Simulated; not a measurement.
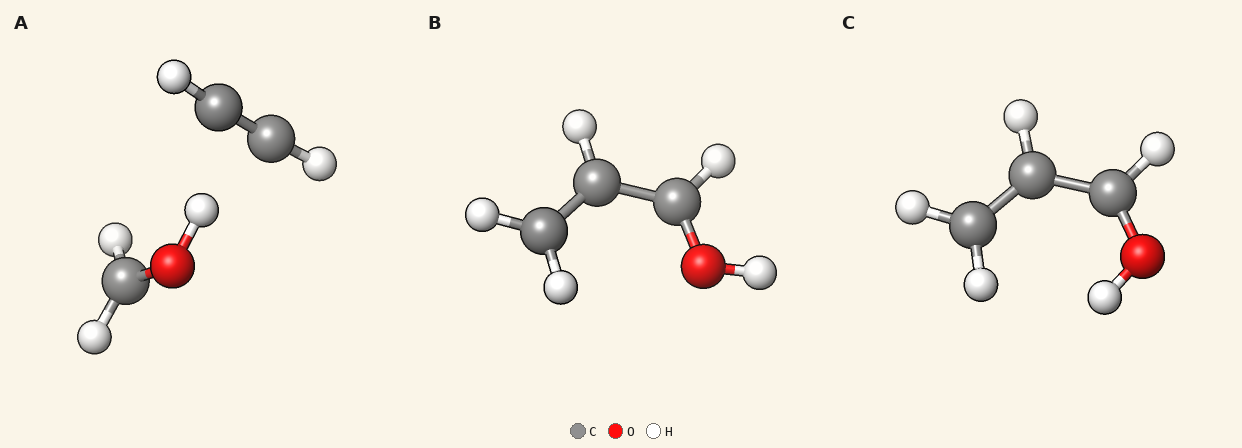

3 stationary structures of one formula. Charge +1, singlet. Geometries: PBE-D4/def2-SVP. Electronic energies: PBE-D4/def2-SVP, without zero-point energy. No frequency run is at hand to confirm each as a minimum. Each is one conformer, not always the lowest.

### Which structure is the most stable?

B is lowest; C lies 0.150 eV above it, A lies 2.480 eV above it.

Time and hardware: 3 timed runs behind this (inputs of 9 atoms) took 5.5 to 33 s of wall time each, on 2 threads of Arm Neoverse V2. The hosts were shared with other jobs. The program was a development build.
